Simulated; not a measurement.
# The crystal structure of Zn₄Se₃S

Zn₄Se₃S, cubic, space group P4̄3m (No. 215), a = 5.499 Å. The picture shows the structure after relaxing cell and atoms with LDA.

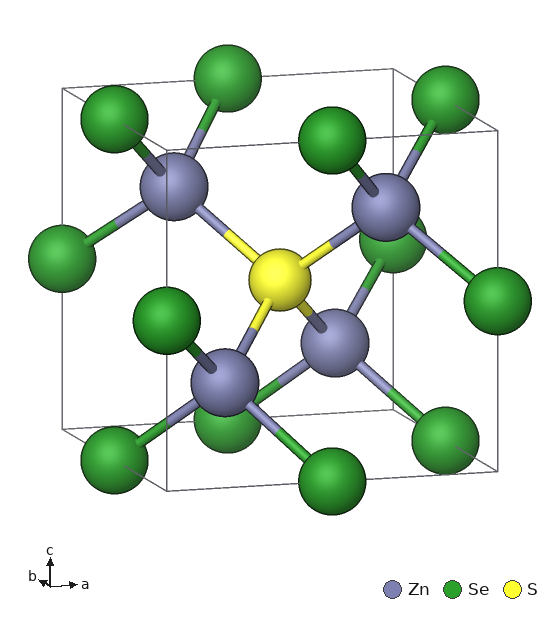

Thin lines mark the conventional cell.

**By how many S or Se atoms is Zn surrounded, and in which shape?** Three Se and one S, at the corners of a tetrahedron, 2.32–2.40 Å away.

**And seen from S: to which atoms is it bound?** To four Zn.

This arrangement was built for the calculation; it isn't taken from a measured crystal.

Cost of the run (cell relaxation, LDA, Zn4Se3S, 8 atoms, k-mesh 6×6×6, cutoff 420 eV): 33 s of wall time on 4 threads of Arm Neoverse V2, shared host.
